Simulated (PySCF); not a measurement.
**BH2Cl− (SMILES [BH2-]Cl): UPBE0/STO-3G**

What is the energy change on altering one bond length of BH2Cl− at UPBE0/STO-3G? 

Program for the calculation: PySCF 2.14.0.

13 further runs of the same task are left out: 13 set aside as unsound or not needed.

## (1) The molecule

BH2Cl− has 4 atoms, charge -1, and is taken as a doublet. SMILES: `[BH2-]Cl`. Geometry: relaxed at GFN2-xTB.

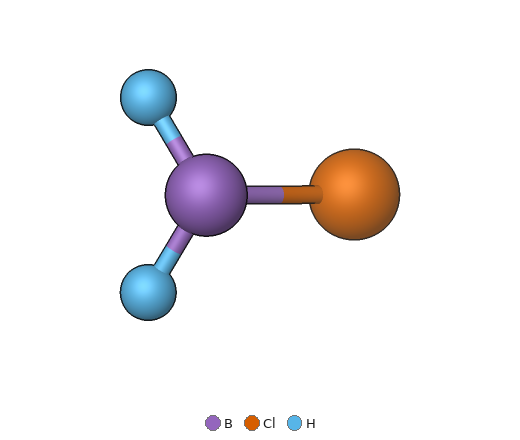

The structure, seen from a chosen angle (boron purple, chlorine orange, hydrogen blue).

## (2) The energy at UPBE0/STO-3G

run.py

```python
from pyscf import gto, dft

mol = gto.Mole()
mol.atom = '''
B     -0.137459    -0.367212    -0.637348
Cl     2.627022     0.117843     1.671935
H     -1.821639    -1.422113     0.500078
H     -0.667943     1.671463    -1.534665
'''
mol.verbose = 3
mol.basis = 'sto-3g'
mol.charge = -1
mol.spin = 1
mol.max_memory = 1860
mol.unit = 'bohr'
mol.build()

mf = dft.UKS(mol, xc='pbe0')
mf.grids.level = 5
mf.conv_tol = 1e-10
mf.kernel()
if not mf.converged:
    mf = mf.newton().run(mf.mo_coeff, mf.mo_occ)

etot = mf.e_tot
print('E = %.10f Eh' % etot)
```

Started as:

```bash
$ OMP_NUM_THREADS=1 python run.py
```

What it wrote:

```text
WARN: HOMO -0.0607946498242895 >= LUMO -0.0607946498242892

converged SCF energy = -480.641712802084  <S^2> = 0.75215047  2S+1 = 2.0021493
E = -480.6417128021 Eh
```

It took 2.7 s on 1 thread of Arm Neoverse V2, shared host; peak memory 0.19 GiB.

## (3) The distorted shape, same level

geometry.xyz

```xyz
4
BClH2
B     -1.828235    -0.502339    -1.803706
Cl     1.390160     0.062360     0.884750
H     -2.719465    -1.060569    -1.201806
H     -2.108955     0.576481    -2.278546
```

job.py

```python
from pyscf import gto, dft

mol = gto.M(
    atom='geometry.xyz',
    basis='sto-3g',
    charge=-1,
    spin=1,
    max_memory=1860,
    verbose=4,
)

calc0 = dft.UKS(mol, xc='pbe0')
calc0.grids.level = 5
calc0.conv_tol = 1e-10
calc0.kernel()
if not calc0.converged:
    calc0 = calc0.newton().run(calc0.mo_coeff, calc0.mo_occ)

e_tot = calc0.e_tot
print(f'total energy: {e_tot:.8f} hartree')
```

Started as:

```bash
$ OMP_NUM_THREADS=1 python job.py
```

What it wrote:

```text
PySCF version 2.14.0

[INPUT] num. atoms = 4
[INPUT] num. electrons = 25
[INPUT] charge = -1
[INPUT] spin (= nelec alpha-beta = 2S) = 1
[INPUT] symmetry False subgroup None
[INPUT] Mole.unit = angstrom
[INPUT] Symbol           X                Y                Z      unit          X                Y                Z       unit  Magmom
[INPUT]  1 B     -1.828235000000  -0.502339000000  -1.803706000000 AA   -3.454863441344  -0.949283131688  -3.408510349235 Bohr   0.0
[INPUT]  2 Cl     1.390160000000   0.062360000000   0.884750000000 AA    2.627021669325   0.117843321128   1.671935188709 Bohr   0.0
[INPUT]  3 H     -2.719465000000  -1.060569000000  -1.201806000000 AA   -5.139044055340  -2.004184946204  -2.271084194859 Bohr   0.0
[INPUT]  4 H     -2.108955000000   0.576481000000  -2.278546000000 AA   -3.985347359032   1.089391206015  -4.305827902223 Bohr   0.0

[... 40 lines left out ...]
WARN: HOMO -0.0902915556265252 >= LUMO -0.0902915556265254
[... 4 lines left out ...]
WARN: beta  nocc = 12  HOMO 0.204071736616365 >= LUMO 0.204110536953497
[... 1 line left out ...]
WARN: HOMO 0.204106727504011 >= LUMO 0.204110536953497
[... 54 lines left out ...]
converged SCF energy = -480.523249578427  <S^2> = 0.89290259  2S+1 = 2.1381324
total energy: -480.52324958 hartree
```

Wall time 4.2 s (1 thread of Arm Neoverse V2, shared host); peak memory 0.19 GiB.

## (4) Outcome

At UPBE0/STO-3G:

```
                                                          quantity          value
                                         first shape: total energy  -480.64171 Eh
                   first shape: HOMO energy (highest over α and β)        5.67 eV
                    first shape: LUMO energy (lowest over α and β)       12.09 eV
                                                 first shape: ⟨S²⟩          0.752
                                     distorted shape: total energy  -480.52325 Eh
               distorted shape: HOMO energy (highest over α and β)        4.13 eV
                distorted shape: LUMO energy (lowest over α and β)        5.27 eV
                                             distorted shape: ⟨S²⟩          0.893
energy change with the B1–Cl2 bond stretched from 1.923 to 4.231 Å       3.224 eV
```

**Reading.** With the B1–Cl2 bond stretched from 1.923 to 4.231 Å the energy rises by 3.22 eV (74 kcal/mol). The first shape isn't relaxed at this level, so the change isn't measured from a minimum. The minimal basis adds a large error of its own. The HOMO (first shape) lies at positive energy, 5.67 eV; only total energies tell whether the electron is bound. ⟨S²⟩ (distorted shape) is 0.89 where a pure doublet has 0.75: the reference is spin-contaminated. The HOMO (distorted shape) lies at positive energy, 4.13 eV; only total energies tell whether the electron is bound.
